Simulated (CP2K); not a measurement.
# CH3F3Si (methyltrifluorosilane): GFN2-xTB

Aim: the vertical ionisation energy of CH3F3Si (methyltrifluorosilane) at GFN2-xTB, from 2 runs. 

Program for the calculation: CP2K 2026.2.

4 further runs of the same task are left out: 1 that didn't finish, 3 set aside as unsound or not needed.

## (1) The structure to begin with

CH3F3Si: 8 atoms, total charge 0, spin state singlet. As SMILES, `C[Si](F)(F)F`. The shape is that of a PBE0-D4/def2-TZVP optimisation.

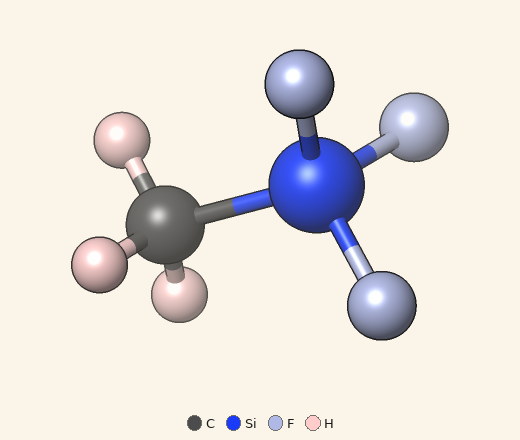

The structure, seen from a chosen angle (carbon dark grey, silicon blue, fluorine light blue, hydrogen pink).

## (2) A single-point energy at GFN2-xTB

Input file molecule.inp:

```
&GLOBAL
   PROJECT_NAME molecule
   RUN_TYPE ENERGY
   PRINT_LEVEL MEDIUM
&END GLOBAL
&FORCE_EVAL
   METHOD QUICKSTEP
   &DFT
      &QS
         METHOD XTB
         EPS_DEFAULT 1.0E-10
         &XTB
            GFN_TYPE TBLITE
            &TBLITE
               METHOD GFN2
            &END TBLITE
            CHECK_ATOMIC_CHARGES F
         &END XTB
      &END QS
      &POISSON
         PERIODIC NONE
         POISSON_SOLVER ANALYTIC
      &END POISSON
      &SCF
         SCF_GUESS ATOMIC
         EPS_SCF 1.0E-07
         MAX_SCF 150
         ADDED_MOS 2
         &DIAGONALIZATION
            ALGORITHM STANDARD
         &END DIAGONALIZATION
         &MIXING
            METHOD DIRECT_P_MIXING
            ALPHA 0.4
         &END MIXING
         &SMEAR ON
            METHOD FERMI_DIRAC
            ELECTRONIC_TEMPERATURE [K] 300
         &END SMEAR
      &END SCF
      &PRINT
         &MOMENTS
            PERIODIC F
            REFERENCE COM
            MAX_MOMENT 1
         &END MOMENTS
         &MO ON
            ENERGIES T
            OCCUPATION_NUMBERS T
            NDIGITS 6
            &EACH
               QS_SCF 0
            &END EACH
            ADD_LAST NUMERIC
         &END MO
         &HIRSHFELD OFF
         &END HIRSHFELD
      &END PRINT
   &END DFT
   &SUBSYS
      &CELL
         ABC 11.6 10.9 11.5
         PERIODIC NONE
      &END CELL
      &COORD
         C     -0.805300    -0.182700     0.524000
         Si     0.702800     0.141500    -0.456400
         F      1.973400    -0.547200     0.179200
         F      0.569400    -0.403000    -1.932400
         F      1.014000     1.686000    -0.557800
         H     -1.002200    -1.255200     0.579500
         H     -0.690300     0.199900     1.540100
         H     -1.669800     0.303700     0.067900
      &END COORD
      &TOPOLOGY
         &CENTER_COORDINATES
         &END CENTER_COORDINATES
      &END TOPOLOGY
   &END SUBSYS
&END FORCE_EVAL
```

The run is started by

```
$ OMP_NUM_THREADS=1 cp2k.psmp molecule.inp > molecule.out
```

Standard output, shortened:

```text
CP2K| version string:                                       CP2K version 2026.2
[...]
 GLOBAL| Method name                                                        CP2K
[...]
 GLOBAL| Run type                                                         ENERGY
[...]
                             - Atoms:                                          8
[...]
                             - Spherical basis functions:                     28
[...]
 Number of electrons:                                                         32
[...]
  *** SCF run converged in    17 steps ***
[...]
  Fermi energy:                                                -0.17498387927913
[...]
 TB_DIPOLE| Moment [Debye]         -1.83537029      -0.39428651       1.19359241
 TB_DIPOLE| Derivative [a.u.]       0.00000000       0.00000000       0.00000000
[...]
 ENERGY| Total FORCE_EVAL ( QS ) energy [hartree]            -19.775507395184587
[...]
```

It took 0.3 s on 1 thread of Arm Neoverse V1, shared host.

## (3) The doublet cation

Input file mol.inp:

```
&global
    project mol
    run_type ENERGY
    print_level MEDIUM
&end global

&force_eval
    method Quickstep
    &dft
        charge 1
        multiplicity 2
        uks T
        &qs
            method XTB
            eps_default 1.0E-10
            &xtb
                gfn_type TBLITE
                &tblite
                    method GFN2
                &end tblite
                check_atomic_charges F
            &end xtb
        &end qs
        &poisson
            periodic NONE
            poisson_solver ANALYTIC
        &end poisson
        &scf
            scf_guess ATOMIC
            eps_scf 1.0E-07
            max_scf 150
            added_mos 2
            &diagonalization
                algorithm STANDARD
            &end diagonalization
            &mixing
                method DIRECT_P_MIXING
                alpha 0.4
            &end mixing
            &smear ON
                method FERMI_DIRAC
                electronic_temperature [K] 300
            &end smear
        &end scf
        &print
            &moments
                periodic F
                reference COM
                max_moment 1
            &end moments
            &mo ON
                energies T
                occupation_numbers T
                ndigits 6
                &each
                    qs_scf 0
                &end each
                add_last NUMERIC
            &end mo
            &hirshfeld OFF
            &end hirshfeld
        &end print
    &end dft
    &subsys
        ! vacuum box
        &cell
            abc 11.6 10.9 11.5
            periodic NONE
        &end cell
        &coord
            C     -0.805300    -0.182700     0.524000
            Si     0.702800     0.141500    -0.456400
            F      1.973400    -0.547200     0.179200
            F      0.569400    -0.403000    -1.932400
            F      1.014000     1.686000    -0.557800
            H     -1.002200    -1.255200     0.579500
            H     -0.690300     0.199900     1.540100
            H     -1.669800     0.303700     0.067900
        &end coord
        &topology
            &center_coordinates
            &end center_coordinates
        &end topology
    &end subsys
&end force_eval
```

The run is started by

```
$ OMP_NUM_THREADS=1 cp2k.psmp mol.inp > mol.out
```

Standard output, shortened:

```text
CP2K| version string:                                       CP2K version 2026.2
[...]
 GLOBAL| Method name                                                        CP2K
[...]
 GLOBAL| Run type                                                         ENERGY
[...]
                             - Atoms:                                          8
[...]
                             - Spherical basis functions:                     28
[...]
 Number of electrons:                                                         16
[...]
  *** SCF run converged in    21 steps ***
[...]
  Fermi energy:                                                -0.72966371010449
[...]
 TB_DIPOLE| Moment [Debye]         -4.98597576      -1.07169389       3.24184930
 TB_DIPOLE| Derivative [a.u.]       0.00000000       0.00000000       0.00000000
[...]
 ENERGY| Total FORCE_EVAL ( QS ) energy [hartree]            -19.180795536295083
[...]
```

Wall time 0.34 s (1 thread of Arm Neoverse V1, shared host).

## (4) What came out

At GFN2-xTB:

| quantity | value |
| --- | --- |
| singlet CH3F3Si: total energy | -19.77551 Eh |
| singlet CH3F3Si: dipole moment (from atomic charges alone) | 2.22 D |
| singlet CH3F3Si: HOMO energy | -12.68 eV |
| singlet CH3F3Si: LUMO energy | -3.87 eV |
| singlet CH3F3Si: HOMO–LUMO gap | 8.81 eV |
| doublet cation: total energy | -19.18080 Eh |
| doublet cation: HOMO energy (highest over α and β) | -20.04 eV |
| doublet cation: LUMO energy (lowest over α and β) | -19.67 eV |
| vertical ionisation energy (to the doublet cation) | 16.183 eV |

What this shows: Removing an electron at fixed nuclei costs 16.18 eV (373 kcal/mol). No empirical shift is applied, and without it xTB methods put this difference several eV too high. The dipole (singlet CH3F3Si) comes from point charges on the atoms alone, without atomic dipoles, so it is partial.
